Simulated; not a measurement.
From C to Sn: the atomisation energy (no zero-point term)

Gas-phase molecules, one atom swapped for its congeners: Si(CH3)F3 (methyltrifluorosilane); Si(SiH3)F3; Si(SnH3)F3. The Ge member is missing. All are singlets with charge 0.

Shapes, held fixed at every level: PBE0-D4/def2-TZVP. Programs: an electronic-structure code. Values in eV.

```
               level  Si(CH3)F3  Si(SiH3)F3  Si(SnH3)F3
    SPW92/def2-TZVPP      40.17       35.05       32.68
   PBE-D4/def2-TZVPP      35.72       31.06       28.54
r2SCAN-D4/def2-TZVPP      35.48       31.07       28.50
  wB97M-V/def2-TZVPP      35.45       31.03       28.50
        MP2/def2-SVP      33.88       29.16       26.64
     CCSD/def2-TZVPP      34.19       29.93       27.54
  CCSD(T)/def2-TZVPP      34.63       30.31       27.95
```

At CCSD(T)/def2-TZVPP the atomisation energy falls at every step, from 34.63 to 27.95 eV. Every level shows the same order. For atoms past krypton def2 sets carry core potentials with scalar relativity. Outer-core shells of Sn are correlated, in sets that cover them unevenly. Spin-orbit coupling, which grows down the group, is left out (summed over each molecule's free atoms 0.07, 0.09, 0.37 eV). Coupled cluster in double- or triple-zeta sets underbinds by a few per cent against its basis-set limit. CCSD also lacks the triples, which bind further.

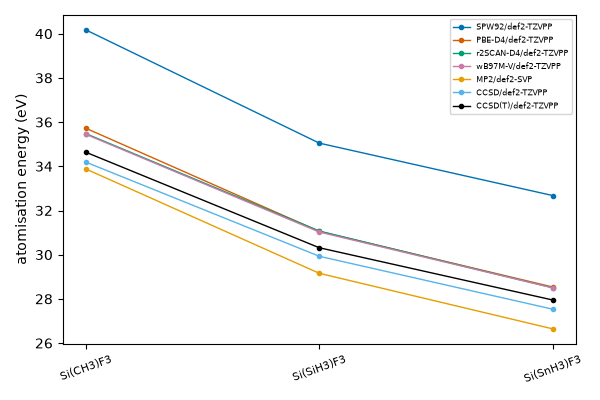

The trend along the series, level by level.

Time and hardware: 18 timed runs behind this (inputs of 8 atoms) took 0.85 s to 3.6 min of wall time each (median 4.3 s), on 2 to 4 threads of Arm Neoverse V2 (where recorded). For example: PBE-D4/def2-TZVPP single point (3 runs), 1.6 to 2.8 s each; CCSD(T)/def2-TZVPP single point (3 runs), 39 s to 3.6 min each. Each time covers all that its run computed. Some hosts were shared, so the times are rough. The program was a development build.
